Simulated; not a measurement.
# Al6Fe: one candidate structure

Aim: relax Al6Fe from this start, CaB6 type (Pm-3m, No. 221), and see where it ends.

Computed with an electronic-structure code (DFT PBE, scalar-relativistic, plane waves, PAW, unless a step's input says otherwise).

### Step 1. Starting point

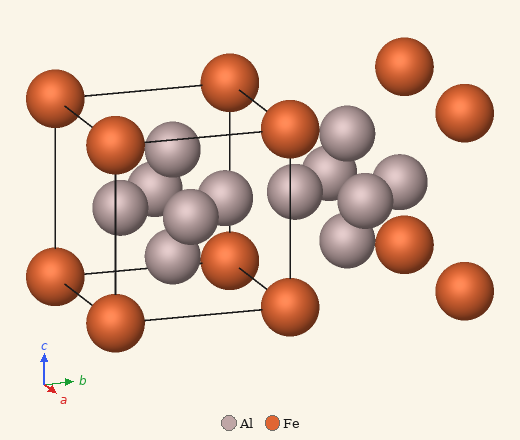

The starting structure, seen slightly off an axis (aluminium light grey, iron orange). 1×2×1 cells are drawn. Atoms on the faces are drawn again on the opposite ones.

Structure file:

```cif
data_structure
_symmetry_space_group_name_H-M 'Pm-3m'
_symmetry_Int_Tables_number 221
_cell_length_a 4.7005
_cell_length_b 4.7005
_cell_length_c 4.7005
_cell_angle_alpha 90.000
_cell_angle_beta 90.000
_cell_angle_gamma 90.000
_cell_volume 103.86
loop_
_atom_site_label
_atom_site_type_symbol
_atom_site_symmetry_multiplicity
_atom_site_Wyckoff_symbol
_atom_site_fract_x
_atom_site_fract_y
_atom_site_fract_z
_atom_site_occupancy
Al1 Al 6 f 0.50000 0.50000 0.20000 1
Fe1 Fe 1 a 0.00000 0.00000 0.00000 1
```

### Step 2. Probe: one point at the start

input.yaml

```yaml
crystal:
  lattice:
    - [4.7005399556, 0.0, 0.0]
    - [0.0, 4.7005399556, 0.0]
    - [0.0, 0.0, 4.7005399556]
  atoms:
    - { symbol: Al, position: [0.5, 0.5, 0.2] }
    - { symbol: Al, position: [0.5, 0.5, 0.8] }
    - { symbol: Al, position: [0.2, 0.5, 0.5] }
    - { symbol: Al, position: [0.8, 0.5, 0.5] }
    - { symbol: Al, position: [0.5, 0.2, 0.5] }
    - { symbol: Al, position: [0.5, 0.8, 0.5] }
    - { symbol: Fe, position: [0.0, 0.0, 0.0], spin: 4.0 }
basis:
  ecutwfc: 420
kpoints:
  mp_grid: { grid: [4, 4, 4] }
hamiltonian:
  xc: pbe
scf:
  occupations: { method: gaussian, width: 0.1 }
  lower_state_search: "off"
output:
  forces: true
  stress: true
  eigenvalues: true
  populations: true
magnetization:
  spin_polarized: true
```

Started as:

```
$ dft run input.yaml --threads 1 --pin off --max-ram 2560MiB --backend cpu --events-out ev --progress --plain --runs-dir out
```

Output, cut to the lines that bear on the results:

```text
[...]
SCF converged after 17 iterations
Magnetization: 3.2476 μB (18.6238 up, 15.3762 down)
Absolute magnetization: 3.4132 μB (∫|ρ↑−ρ↓|, with the PAW one-centre terms)
Spin contamination: 0.2072 ħ² per cell (⟨S²⟩ above its minimum at these occupations)
[...]
Free energy (F): -7670.481294 eV
[...]
E sigma→0 (E₀):  -7670.472647 eV
Entropy (-TS):   -0.017295 eV (-2.471 meV/atom)
Fermi energy:    9.164842 eV
[...]
--- Forces (eV/Å), atoms counted from 1 ---
  atom   1  Al    -0.00000000    -0.00000000    -8.51241459
  atom   2  Al    -0.00000000     0.00000000     8.51241459
  atom   3  Al    -8.51241459     0.00000000     0.00000000
  atom   4  Al     8.51241459    -0.00000000     0.00000000
  atom   5  Al    -0.00000000    -8.51241459    -0.00000000
  atom   6  Al     0.00000000     8.51241459     0.00000000
  atom   7  Fe    -0.00000000    -0.00000000    -0.00000000
[...]
--- Stress (GPa, compression-positive) ---
      120.009048      -0.000000       0.000000
        0.000000     120.009048       0.000000
        0.000000       0.000000     120.009048
  P = ⅓ Tr σ = 120.0090 GPa (1200.090 kbar)
--- Band table (eV; the first three rows and the last of 20) ---
  k-point 0 ↑: bands = ["-79.5646", "-45.6509", "-45.6509", "-45.6509", "-4.2087", "2.8374", "3.2659", "3.2659", "3.2659", "4.4027", "4.4027", "6.1353", "6.1353", "6.1353", "7.2208", "7.2208", "9.1994", "9.1994", "9.1994", "10.5175", "10.9160", "10.9160", "10.9160", "11.3337", "11.3337", "11.3337"]
[...]
--- Löwdin populations: 7 sites ---
  site symbol       q [e]    m [muB]
     0     Al      3.0572    -0.0030
     1     Al      3.0572    -0.0030
     2     Al      3.0572    -0.0030
     3     Al      3.0572    -0.0030
     4     Al      3.0572    -0.0030
     5     Al      3.0572    -0.0030
     6     Fe     15.1763     3.2689
  spilling = 0.014140 (of n_electrons = 34.000000)
```

It took 7 s on 1 thread of Arm Neoverse V1, shared host; peak memory 0.35 GiB.

Per atom:

```csv
atom,moment in the atom's sphere (μB),Löwdin electrons
Al1,0.00,3.06
Al2,0.00,3.06
Al3,0.00,3.06
Al4,0.00,3.06
Al5,0.00,3.06
Al6,0.00,3.06
Fe7,3.25,15.18
```

The Löwdin counts miss 0.48 of the 34 electrons, which the atomic orbitals do not span, so they are no charges.

The probe gives pressure 120.0 GPa, largest force 8.51 eV/Å, gap on this mesh none (metal). With stress or forces this large, a rough relaxation on a coarse mesh goes ahead of the careful one.

### Step 3. A loose first relaxation

Changes to input.yaml since step 2:

```diff
@@ -12,3 +12,3 @@
     - { symbol: Al, position: [0.5, 0.8, 0.5] }
-    - { symbol: Fe, position: [0.0, 0.0, 0.0], spin: 4.0 }
+    - { symbol: Fe, position: [0.0, 0.0, 0.0], spin: 3.57 }
 basis:
@@ -29 +29,6 @@
   spin_polarized: true
+relax:
+  adjacent_minimum: "off"
+  f_tol: 0.04
+  max_steps: 70
+  cell: { stress_tol: 0.4 }
```

Started as:

```
$ dft run input.yaml --threads 1 --pin off --max-ram 2560MiB --backend cpu --events-out ev --progress --plain --runs-dir out
```

Output:

```text
Warning: RAYON_NUM_THREADS=1 ignored (pool sized by the plan → 1); use --threads N
Engine: dft, aarch64-unknown-linux-gnu
Pseudopotentials: kind: paw
Pseudopotential: Al, paw, valence charge 3, recommended cutoff 420 eV (normal), Al.paw
Pseudopotential: Fe, paw, valence charge 16, recommended cutoff 420 eV (normal), Fe.paw
Functional definition: PBE
  parameter kappa = 0.804
  parameter beta = 0.06672455060314922
  exchange = pbe_x(kappa = kappa, mu = beta*pi^2/3)
  correlation = pbe_c(beta = beta)
Crystal: 7 atoms, lattice volume = 103.859 Å³
Basis set: ecut = 420 eV, 2007 PW (Γ), exchange–correlation on 64×64×64 points (8 copies of the dense FFT grid, shifted against one another)
Bands: 26, of which v1, the nominal top of the filled ones, is band 17 counted from 1 (16 counted from 0)
Symmetry: 48 space group operations
Space group: Pm-3m (ITA 221), of the structure as read, at distance tolerance 4.7e-5 Å
Magnetic group: BNS 221.92 (UNI 1594), of the structure as read, at distance tolerance 4.7e-5 Å
k-points: 10 of 64
Non-local potential: Al, projectors of the file, l = 0: 2, l = 1: 2, l = 2: 1
Non-local potential: Fe, projectors of the file, l = 0: 3, l = 1: 2, l = 2: 3, l = 3: 1
PAW form: soft (Blöchl's): semilocal exchange-correlation on the pseudo side does not see the compensation charge
PAW one-centre angular grid: Al, 110 points (default); XC on 64 Gauss nodes
PAW one-centre angular grid: Fe, 590 points (default); XC on 64 Gauss nodes
Initial density: superposition of atomic densities (chi_scale 0.1, normalization cell)
Starting moments: Σ|m| = 3.57 μB on 1 of 7 sites
Initial wavefunctions: pseudopotential atomic-orbital guess
Functional: x = pbe(κ = 0.804, μ = 0.2195149727645171), c = pbe(β = 0.06672455060314922)
SCF iter   1: F=—  HF=-7682.663407 eV  |F-HF|=—  |Δ(HF+E_count)|=         —  Δρ=1.08e-1 (↑5.42e-2 ↓1.08e-1)  dr2=5.84e1  dr2_m=1.83e0  M=4.939 μB ∫|m|=4.965 μB  β_m=0.30  ethr=3.10e-3  ⟨swp⟩=8.7  Hψ=3256  notcnv=0
preconditioner: auto → Kerker (q_TF=auto, 2.265 Å⁻¹)  [metal: Δε(μ)=0.076 eV  Ē_g=7.525 eV  σ=0.100 eV  W_gap=0.41  n_scr=18 (ndim 8)  ℏωp=18.6 eV  f_vac=0.000  D(μ)=2.73/eV (n_scr^D=18)]
spin=Collinear: Kerker preconditioning applied to the charge; magnetization (m = ρ↑ − ρ↓) channel mixes plain (no charge-response kernel on spin).
SCF iter   2: F=—  HF=-7674.955098 eV  |F-HF|=—  |Δ(HF+E_count)|=    7.71e0  Δρ=7.84e-2 (↑4.54e-2 ↓7.84e-2)  dr2=1.68e1  dr2_m=5.24e-1  M=2.969 μB ∫|m|=3.108 μB  β_m=0.30  ethr=3.10e-3  ⟨swp⟩=3.5  Hψ=1278  notcnv=0  defer=61
Mixer restart at iter 2: flushing history
spin-set hold released at iteration 2 (the charge has settled, or the pull on large starting moments outlasts its swing): the magnetisation degrees of freedom join the quasi-Newton model from the next iteration; the mixer history was flushed
SCF iter   3: F=—  HF=-7673.641017 eV  |F-HF|=—  |Δ(HF+E_count)|=    1.31e0  Δρ=8.70e-2 (↑3.19e-2 ↓8.70e-2)  dr2=2.77e1  dr2_m=1.22e0  M=4.843 μB ∫|m|=4.891 μB  β_m=0.27  ethr=3.10e-3  ⟨swp⟩=3.2  Hψ=1277  notcnv=0  defer=47
SCF iter   4: F=—  HF=-7671.550104 eV  |F-HF|=—  |Δ(HF+E_count)|=    2.09e0  Δρ=2.40e-2 (↑2.40e-2 ↓2.38e-2)  dr2=5.49e0  dr2_m=1.39e-2  M=3.635 μB ∫|m|=3.762 μB  β_m=0.32  ethr=3.10e-3  ⟨swp⟩=3.1  Hψ=1168  notcnv=0  defer=51
SCF iter   5: F=—  HF=-7670.795727 eV  |F-HF|=—  |Δ(HF+E_count)|=   7.54e-1  Δρ=9.19e-2 (↑8.26e-3 ↓9.19e-2)  dr2=1.01e1  dr2_m=1.98e0  M=2.438 μB ∫|m|=2.649 μB  β_m=0.16  ethr=3.10e-3  ⟨swp⟩=3.0  Hψ=1024  notcnv=0  defer=51  recentre
SCF iter   6: F=—  HF=-7670.824748 eV  |F-HF|=—  |Δ(HF+E_count)|=   2.90e-2  Δρ=3.07e-2 (↑1.67e-2 ↓3.07e-2)  dr2=4.98e0  dr2_m=2.30e-1  M=4.090 μB ∫|m|=4.171 μB  β_m=0.26  ethr=3.10e-3  ⟨swp⟩=2.8  Hψ=851  notcnv=0  defer=43
SCF iter   7: F=—  HF=-7670.491381 eV  |F-HF|=—  |Δ(HF+E_count)|=   3.33e-1  Δρ=2.80e-2 (↑3.26e-3 ↓2.80e-2)  dr2=1.28e0  dr2_m=1.85e-1  M=3.697 μB ∫|m|=3.820 μB  β_m=0.31  ethr=3.10e-3  ⟨swp⟩=2.6  Hψ=1003  notcnv=0  defer=45
SCF iter   8: F=—  HF=-7670.466237 eV  |F-HF|=—  |Δ(HF+E_count)|=   2.51e-2  Δρ=1.29e-2 (↑1.41e-3 ↓1.29e-2)  dr2=2.37e-1  dr2_m=3.66e-2  M=3.436 μB ∫|m|=3.590 μB  β_m=0.49  ethr=3.10e-3  ⟨swp⟩=1.0  Hψ=535  notcnv=0  defer=45
SCF iter   9: F=—  HF=-7670.478414 eV  |F-HF|=—  |Δ(HF+E_count)|=   1.22e-2  Δρ=2.17e-3 (↑6.10e-4 ↓2.17e-3)  dr2=1.82e-3  dr2_m=1.21e-3  M=3.259 μB ∫|m|=3.430 μB  β_m=0.66  ethr=6.98e-4  ⟨swp⟩=1.5  Hψ=522  notcnv=0  defer=45
SCF iter  10: F=—  HF=-7670.481172 eV  |F-HF|=—  |Δ(HF+E_count)|=   2.76e-3  Δρ=2.44e-3 (↑6.12e-4 ↓2.44e-3)  dr2=8.10e-3  dr2_m=1.53e-3  M=3.230 μB ∫|m|=3.398 μB  β_m=0.66  ethr=5.35e-6  ⟨swp⟩=2.2  Hψ=828  notcnv=0  defer=45
SCF iter  11: F=—  HF=-7670.482086 eV  |F-HF|=—  |Δ(HF+E_count)|=   9.13e-4  Δρ=1.74e-3 (↑2.79e-4 ↓1.74e-3)  dr2=4.41e-3  dr2_m=7.71e-4  M=3.239 μB ∫|m|=3.401 μB  β_m=0.83  ethr=5.35e-6  ⟨swp⟩=2.3  Hψ=664  notcnv=0  defer=45
SCF iter  12: F=—  HF=-7670.481870 eV  |F-HF|=—  |Δ(HF+E_count)|=   2.16e-4  Δρ=5.16e-4 (↑1.36e-4 ↓5.16e-4)  dr2=2.11e-4  dr2_m=8.49e-5  M=3.247 μB ∫|m|=3.411 μB  β_m=0.92  ethr=5.35e-6  ⟨swp⟩=1.6  Hψ=527  notcnv=0  defer=45
SCF iter  13: F=—  HF=-7670.481952 eV  |F-HF|=—  |Δ(HF+E_count)|=   8.17e-5  Δρ=4.51e-4 (↑6.82e-5 ↓4.51e-4)  dr2=3.17e-4  dr2_m=4.59e-5  M=3.245 μB ∫|m|=3.410 μB  β_m=0.96  ethr=6.22e-7  ⟨swp⟩=1.9  Hψ=565  notcnv=0  defer=45
SCF iter  14: F=—  HF=-7670.481938 eV  |F-HF|=—  |Δ(HF+E_count)|=   1.38e-5  Δρ=3.29e-5 (↑3.29e-5 ↓2.74e-5)  dr2=9.00e-7  dr2_m=5.29e-7  M=3.248 μB ∫|m|=3.414 μB  β_m=0.89  ethr=6.22e-7  ⟨swp⟩=1.1  Hψ=476  notcnv=0  defer=45
SCF iter  15: F=—  HF=-7670.481294 eV  |F-HF|=—  |Δ(HF+E_count)|=   6.44e-4  Δρ=3.80e-5 (↑1.50e-5 ↓3.80e-5)  dr2=2.66e-6  dr2_m=3.42e-7  M=3.248 μB ∫|m|=3.413 μB  β_m=0.89  ethr=2.65e-9  ⟨swp⟩=2.4  Hψ=853  notcnv=0  defer=45
SCF iter  16: F=—  HF=-7670.481294 eV  |F-HF|=—  |Δ(HF+E_count)|=   6.02e-8  Δρ=9.98e-6 (↑5.57e-6 ↓9.98e-6)  dr2=2.46e-7  dr2_m=9.81e-9  M=3.248 μB ∫|m|=3.413 μB  β_m=0.92  ethr=2.65e-9  ⟨swp⟩=1.6  Hψ=560  notcnv=0  defer=45
SCF iter  17: F=-7670.481294 eV  HF=-7670.481294 eV  |F-HF|=5.72e-8  |Δ(HF+E_count)|=   9.02e-9  Δρ=5.98e-6 (↑1.21e-6 ↓5.98e-6)  dr2=6.33e-8  dr2_m=6.04e-9  M=3.248 μB ∫|m|=3.414 μB  ethr=2.94e-10  ⟨swp⟩=11.5  Hψ=2265  notcnv=0
SCF 1 converged in 17 iterations: F = -7670.481294 eV  dr2 = 6.33e-8
relax step   1: F+E_penalty+E_count = -7670.48129397 eV  Δ(F+E_penalty+E_count) = +0.000e0 eV  max|allowed force component| = 8.512e0 eV/Å  Δτ_max = 0.0000 Å  P = +120.009 GPa  Ω = 103.859 Å³  (17 SCF iters, dr2 threshold 1.00e-7 eV, accepted)
[... from here on, the SCF cycles and remarks between the steps are left out ...]
relax step   2: F+E_penalty+E_count = -7680.82952413 eV  Δ(F+E_penalty+E_count) = -1.035e1 eV  max|allowed force component| = 1.751e0 eV/Å  Δτ_max = 0.0287 Å  P = +74.844 GPa  Ω = 119.799 Å³  energy of the carried Pulay correction = -6.211e-3 eV  (12 SCF iters, dr2 threshold 7.00e-7 eV, accepted)
relax step   3: F+E_penalty+E_count = -7687.33159014 eV  Δ(F+E_penalty+E_count) = -6.502e0 eV  max|allowed force component| = 1.292e0 eV/Å  Δτ_max = 0.0056 Å  P = +46.897 GPa  Ω = 137.365 Å³  energy of the carried Pulay correction = -1.211e-2 eV  (14 SCF iters, dr2 threshold 7.00e-7 eV, accepted)
relax step   4: F+E_penalty+E_count = -7691.64917138 eV  Δ(F+E_penalty+E_count) = -4.318e0 eV  max|allowed force component| = 2.557e-1 eV/Å  Δτ_max = 0.0024 Å  P = +26.659 GPa  Ω = 156.510 Å³  energy of the carried Pulay correction = -1.766e-2 eV  (14 SCF iters, dr2 threshold 7.00e-7 eV, accepted)
relax step   5: F+E_penalty+E_count = -7694.09368543 eV  Δ(F+E_penalty+E_count) = -2.445e0 eV  max|allowed force component| = 3.959e-2 eV/Å  Δτ_max = 0.0038 Å  P = +11.977 GPa  Ω = 177.340 Å³  energy of the carried Pulay correction = -2.286e-2 eV  (15 SCF iters, dr2 threshold 7.00e-7 eV, accepted)
relax step   6: F+E_penalty+E_count = -7694.93068167 eV  Δ(F+E_penalty+E_count) = -8.370e-1 eV  max|allowed force component| = 8.015e-3 eV/Å  Δτ_max = 0.0049 Å  P = +1.038 GPa  Ω = 198.952 Å³  energy of the carried Pulay correction = -2.754e-2 eV  (17 SCF iters, dr2 threshold 7.00e-7 eV, accepted)
relax step   7: F+E_penalty+E_count = -7694.93796666 eV  Δ(F+E_penalty+E_count) = -7.285e-3 eV  max|allowed force component| = 4.275e-3 eV/Å  Δτ_max = 0.0006 Å  P = +0.026 GPa  Ω = 201.286 Å³  energy of the carried Pulay correction = -2.801e-2 eV  (15 SCF iters, dr2 threshold 7.00e-7 eV, accepted)
relax step   8: F+E_penalty+E_count = -7696.44747595 eV  Δ(F+E_penalty+E_count) = -1.510e0 eV  max|allowed force component| = 3.579e-2 eV/Å  Δτ_max = 0.0000 Å  P = +7.419 GPa  Ω = 201.286 Å³  stress off target by 7.42e0 GPa  SCF on the basis re-selected at this cell (its energy is not comparable with the rows above)  (20 SCF iters)
relax step   9: F+E_penalty+E_count = -7697.02855768 eV  Δ(F+E_penalty+E_count) = -5.811e-1 eV  max|allowed force component| = 2.774e-2 eV/Å  Δτ_max = 0.0039 Å  P = +3.439 GPa  Ω = 219.064 Å³  energy of the carried Pulay correction = -6.219e-3 eV  (17 SCF iters, dr2 threshold 7.00e-7 eV, accepted)
relax step  10: F+E_penalty+E_count = -7697.23209004 eV  Δ(F+E_penalty+E_count) = -2.035e-1 eV  max|allowed force component| = 2.267e-2 eV/Å  Δτ_max = 0.0064 Å  P = -0.503 GPa  Ω = 245.698 Å³  energy of the carried Pulay correction = -1.889e-2 eV  (18 SCF iters, dr2 threshold 7.00e-7 eV, accepted)
relax step  11: F+E_penalty+E_count = -7697.24060043 eV  Δ(F+E_penalty+E_count) = -8.510e-3 eV  max|allowed force component| = 1.022e-2 eV/Å  Δτ_max = 0.0013 Å  P = -0.054 GPa  Ω = 241.894 Å³  energy of the carried Pulay correction = -1.722e-2 eV  (13 SCF iters, dr2 threshold 6.32e-7 eV, accepted)
relax step  12: F+E_penalty+E_count = -7697.26154022 eV  Δ(F+E_penalty+E_count) = -2.094e-2 eV  max|allowed force component| = 1.287e-2 eV/Å  Δτ_max = 0.0000 Å  P = +0.037 GPa  Ω = 241.894 Å³  stress off target by 3.68e-2 GPa  SCF on the basis re-selected at this cell (its energy is not comparable with the rows above)  (16 SCF iters)
basis re-selected at this cell: Δ(F+E_penalty+E_count) = -2.094e-2 eV, ΔP = +0.090 GPa vs the last step (what re-selecting the basis moved, of the pressure what is left beyond the Pulay correction that the steps carried, after the strain that the cell walked since its last selection, with what the two solves' SCF thresholds leave and, on support functions, any second-order correction that the steps lacked; it is no measure of the basis error at this ecutwfc). The dense FFT grid was sized anew with the basis: this SCF ran on 45×45×45 points, the steps before it on 40×40×40, so part of this shift can come from that change (see relax.cell in the input reference). This SCF's stress stands 3.68e-2 GPa from its target on what of the cell is left free (relax.cell.stress_tol is 4.00e-1 GPa) and its largest allowed force component is 1.29e-2 eV/Å (relax.f_tol is 4.00e-2 eV/Å): within both
SCF converged after 16 iterations
Magnetization: 3.4540 μB (18.7270 up, 15.2730 down)
Absolute magnetization: 4.6110 μB (∫|ρ↑−ρ↓|, with the PAW one-centre terms)
Spin contamination: 0.6862 ħ² per cell (⟨S²⟩ above its minimum at these occupations)
Per-site moments (μB) at R_I (Å): [(-0.024897366744510707, 1.0201703119682595), (-0.024897366744510704, 1.0201703119682595), (-0.02489736674451079, 1.0201703119682597), (-0.02489736674451084, 1.0201703119682597), (-0.02489736674451069, 1.0201703119682597), (-0.024897366744510766, 1.0201703119682597), (3.974417528957973, 1.8876251813318754)]
Free energy (F): -7697.261540 eV
Harris-Foulkes:  -7697.261540 eV  (|F-HF|=1.24e-9)
Internal energy: -7697.179597 eV  (E = F + TS)
E sigma→0 (E₀):  -7697.220569 eV
Entropy (-TS):   -0.081943 eV (-11.706 meV/atom)
Fermi energy:    1.716071 eV
--- Per-component energies (eV) ---
  E_band       = -507.102426
  E_kinetic    = 465.354668
  E_local      = -4284.071655  (includes V_loc(G=0)·N_el)
  E_nonlocal   = 301.344523
  E_hartree    = 1826.107708
  E_xc         = -339.967607
  E_vxc        = -303.241856  (∫ρ·V_xc dr)
  E_paw        = -4181.691236  (= ΣΔE_a)
  E_vpaw       = -338.707316  (= ΣTr[D̂ρ^β])
  E_aug_tail   = 0.000871  (compensation charges beyond the density's cutoff)
  E_ewald      = -1484.256869
  E_smearing   = -0.081943  (= −TS)
  E_closure    = -0.000000  (closes the sum)
  Σ components = -7697.261540   (vs F -7697.261540, Δ=0.00e0)
--- Forces (eV/Å), atoms counted from 1 ---
  atom   1  Al    -0.00000000    -0.00000000    -0.01286651
  atom   2  Al    -0.00000000     0.00000000     0.01286651
  atom   3  Al    -0.01286651     0.00000000     0.00000000
  atom   4  Al     0.01286651    -0.00000000    -0.00000000
  atom   5  Al     0.00000000    -0.01286651     0.00000000
  atom   6  Al    -0.00000000     0.01286651    -0.00000000
  atom   7  Fe    -0.00000000    -0.00000000    -0.00000000
  max |Σ_I F_I| component: 1.56e-17 eV/Å
--- Stress (GPa, compression-positive) ---
        0.036776      -0.000000      -0.000000
       -0.000000       0.036776      -0.000000
       -0.000000      -0.000000       0.036776
  P = ⅓ Tr σ = 0.0368 GPa (0.368 kbar)
--- Band table (eV; the first three rows and the last of 20) ---
  k-point 0 ↑: bands = ["-87.1852", "-53.2851", "-53.2851", "-53.2851", "-6.5164", "-1.9779", "-1.9779", "-1.9779", "-1.8838", "-1.8838", "-1.3288", "-1.3288", "-1.3288", "-1.1261", "-0.5733", "-0.5733", "1.1325", "2.3745", "2.3745", "2.3745", "3.8317", "3.8317", "3.8317", "3.9558", "3.9558", "3.9558"]
[... 2 lines left out ...]
  k-point 9 ↓: bands = ["-83.5056", "-49.6629", "-49.6629", "-49.6629", "-5.9448", "-3.6208", "-3.6208", "-3.6208", "0.2977", "0.2977", "0.2977", "1.6481", "1.6481", "1.6481", "1.6739", "1.6739", "1.7910", "2.6291", "2.6291", "2.6291", "3.8714", "3.8714", "3.9827", "5.9427", "5.9427", "5.9427"]
--- Relaxed structure (10 steps of the walk, 10 accepted, 2 SCFs on fresh bases) ---
  F+E_penalty+E_count = -7697.26154022 eV   max|allowed force component| = 1.287e-2 eV/Å   (the final SCF, on the basis selected at the relaxed cell)
  cell:  # Å, volume = 241.8937 Å³
    - [6.23076707041405, -6.620384183831122e-33, 1.9901276092001438e-33]
    - [-3.153710283934098e-33, 6.23076707041405, 4.493836536903551e-34]
    - [3.0172902462066697e-33, 4.493836536903551e-34, 6.230767070414049]
  atoms:
    - { symbol: Al, position: [0.5, 0.5, 0.19846193271848134] }
    - { symbol: Al, position: [0.5, 0.5, 0.8015380672815188] }
    - { symbol: Al, position: [0.19846193271848134, 0.5, 0.5] }
    - { symbol: Al, position: [0.8015380672815188, 0.5, 0.5] }
    - { symbol: Al, position: [0.5, 0.19846193271848134, 0.5] }
    - { symbol: Al, position: [0.5, 0.8015380672815188, 0.5] }
    - { symbol: Fe, position: [-7.908165075695826e-19, -6.820792377787647e-19, -4.514244230709701e-19] }
--- Löwdin populations: 7 sites ---
  site symbol       q [e]    m [muB]
     0     Al      3.0604    -0.1018
     1     Al      3.0604    -0.1018
     2     Al      3.0604    -0.1018
     3     Al      3.0604    -0.1018
     4     Al      3.0604    -0.1018
     5     Al      3.0604    -0.1018
     6     Fe     15.4329     4.0696
  spilling = 0.006014 (of n_electrons = 34.000000)
```

It took 1.7 min on 1 thread of Arm Neoverse V1, shared host; peak memory 0.52 GiB.

Relaxation path:

```
step  energy from step 1 (eV/cell)  largest force component (eV/Å)  pressure (GPa)  volume (Å³)
   1                        0.0000                          8.5124          120.01       103.86
   2                      -10.3482                          1.7509           74.84       119.80
   3                      -16.8503                          1.2919           46.90       137.37
   4                      -21.1679                          0.2557           26.66       156.51
   5                      -23.6124                          0.0396           11.98       177.34
   6                      -24.4494                          0.0080            1.04       198.95
   7                      -24.4567                          0.0043            0.03       201.29
   8                      -25.9662                          0.0358            7.42       201.29
   9                      -26.5473                          0.0277            3.44       219.06
  10                      -26.7508                          0.0227           -0.50       245.70
  11                      -26.7593                          0.0102           -0.05       241.89
  12                      -26.7802                          0.0129            0.04       241.89
```

Step 1 is the start. Steps 8, 12 each repeat the geometry before them on a plane-wave basis chosen anew, so the energy can jump there without any move.

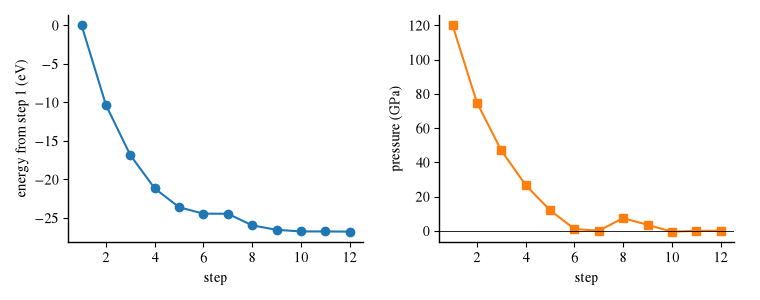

Energy and pressure along the relaxation.

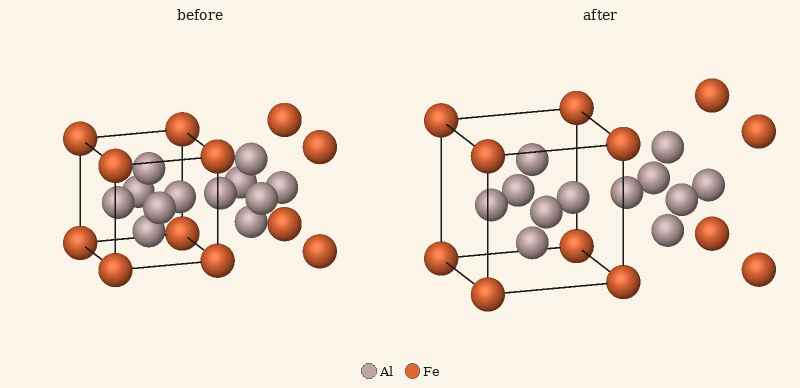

Before and after, at one scale.

|  | before | after | change |
| --- | --- | --- | --- |
| a (Å) | 4.701 | 6.231 | +32.6 % |
| b (Å) | 4.701 | 6.231 | +32.6 % |
| c (Å) | 4.701 | 6.231 | +32.6 % |
| volume (Å³/atom) | 14.84 | 34.56 | +132.9 % |
| shortest distance (Å) | 1.880 | 2.473 | +31.5 % |
| space group (0.01 Å) | Pm-3m | Pm-3m | same |

Forces and stress were held to the start's 48 operations: a distortion of lower symmetry was not tested.

Site by site:

| atom | moment in the atom's sphere (μB) | Löwdin electrons |
| --- | --- | --- |
| Al1 | -0.02 | 3.06 |
| Al2 | -0.02 | 3.06 |
| Al3 | -0.02 | 3.06 |
| Al4 | -0.02 | 3.06 |
| Al5 | -0.02 | 3.06 |
| Al6 | -0.02 | 3.06 |
| Fe7 | 3.97 | 15.43 |

The Löwdin counts miss 0.20 of the 34 electrons, which the atomic orbitals do not span, so they are no charges.

[end of part 1 of 2]
